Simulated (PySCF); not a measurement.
# C4H8O (SMILES CCCC=O): what the fields show

```yaml
atoms:
  - { symbol: C, position_ang: [1.4362, 0.5101, -0.2463] }
  - { symbol: C, position_ang: [0.4995, -0.1763, 0.7360] }
  - { symbol: C, position_ang: [-0.7357, -0.7765, 0.0693] }
  - { symbol: C, position_ang: [-1.6514, 0.2664, -0.5097] }
  - { symbol: O, position_ang: [-2.1486, 0.2251, -1.6019] }
  - { symbol: H, position_ang: [1.7934, -0.1949, -1.0136] }
  - { symbol: H, position_ang: [2.3180, 0.9268, 0.2628] }
  - { symbol: H, position_ang: [0.9359, 1.3387, -0.7736] }
  - { symbol: H, position_ang: [1.0372, -0.9737, 1.2737] }
  - { symbol: H, position_ang: [0.1782, 0.5417, 1.5116] }
  - { symbol: H, position_ang: [-0.4743, -1.4878, -0.7301] }
  - { symbol: H, position_ang: [-1.3305, -1.3280, 0.8211] }
  - { symbol: H, position_ang: [-1.8623, 1.1288, 0.1829] }
```

Geometry: PBE0-D3(BJ)/def2-SVP.

Theory: PySCF, wB97X-D/pcSseg-1, SCF density, in a chloroform solvent model, non-relativistic.

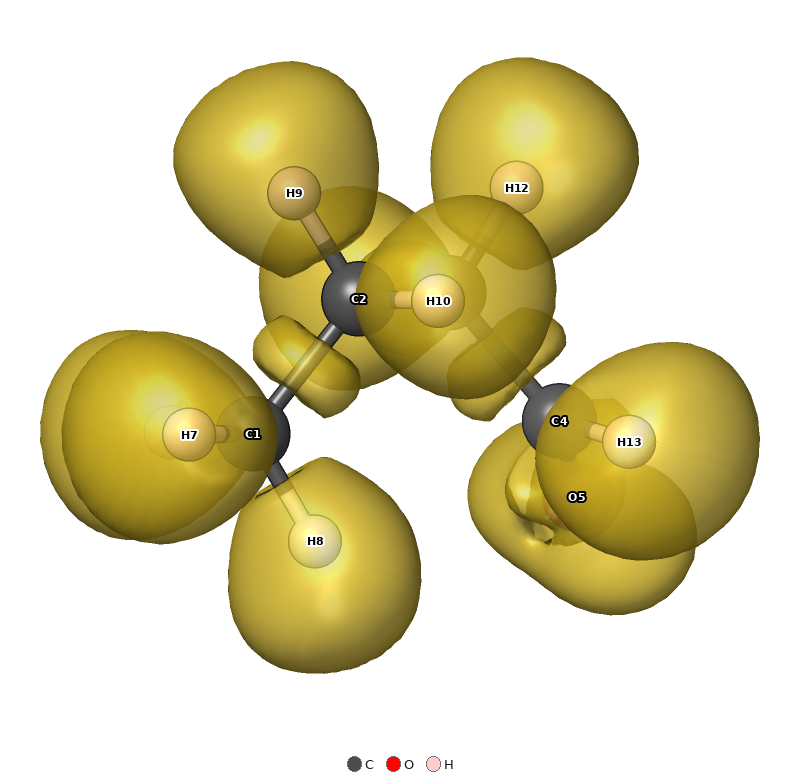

Figure 1. Isosurface of the electron localisation function at 0.75 (yellow), seen at a tilt. Core shells and regions of very low density are left out.

What do the ELF domains correspond to?

The ELF exceeds this value in three regions between bonded C–C atoms (shared pairs), eight regions around hydrogen nuclei and one region on O in which the atom's valence shell and bonds are merged. Along the contacts the grid gives the following. C–O (1.20 Å): the ELF peaks at about 0.85 between the atoms: a short, multiple covalent bond. C–C (1.50 Å): the ELF peaks at about 0.95 between the atoms (localised, covalent bonding).

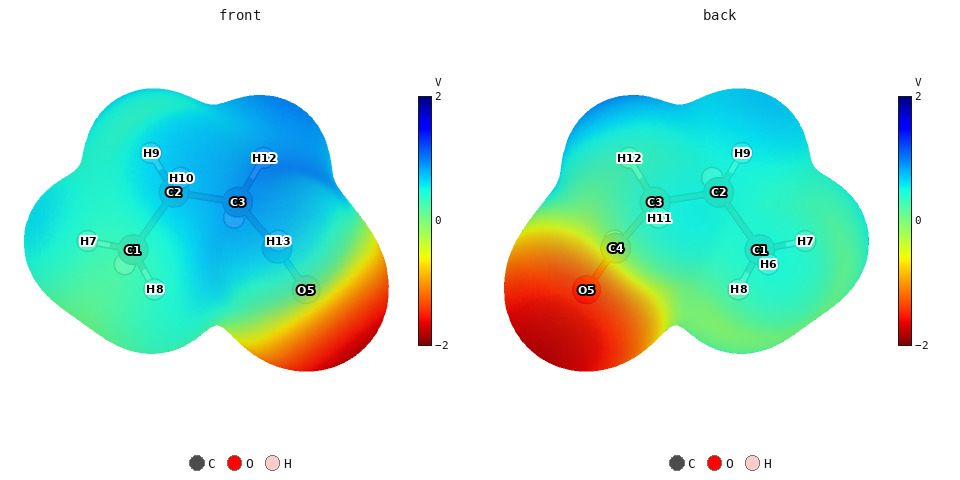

Figure 2. The electrostatic potential painted on the density surface at 0.001 e/bohr³, seen from the front and from behind; red is negative and blue positive.

Where is the surface potential most negative and most positive?

The most negative region (about −1.8 V) lies over O5, the most positive (about +1.0 V) over C3, C4, H12 and H13. O5 is a likely acceptor of a hydrogen bond.

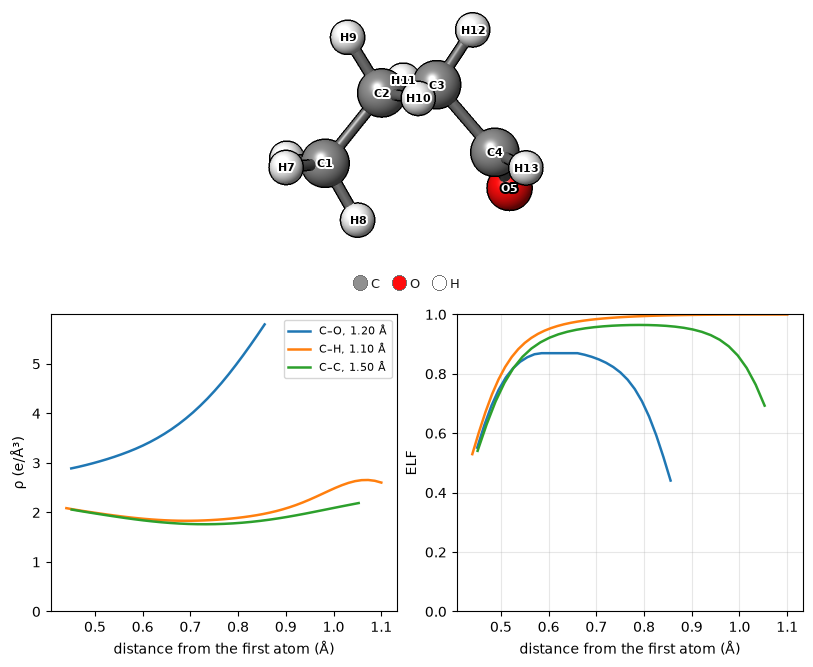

Figure 3. Total electron density and electron localisation function along straight lines between neighbouring atoms. The curves leave out the atomic cores. The structure is drawn too.

Compare the contacts.

C–O (1.20 Å): ρ at the midpoint is about 3.4 e/Å³; the ELF peaks at about 0.85 between the atoms: a short, multiple covalent bond.
C–H (1.10 Å): ρ is about 1.9 e/Å³ halfway; the ELF climbs to about 1 towards the hydrogen, as it does in any bond to H: a covalent bond by its length.
C–C (1.50 Å): ρ is about 1.8 e/Å³ halfway; the ELF peaks at about 0.95 between the atoms: a shared electron pair.

Run time: the wB97X-D/pcSseg-1 NMR shielding run behind this (13 atoms in its input) took 14 s on one thread of Arm Neoverse V2, with a peak memory of 0.72 GiB. The host was shared with other jobs.
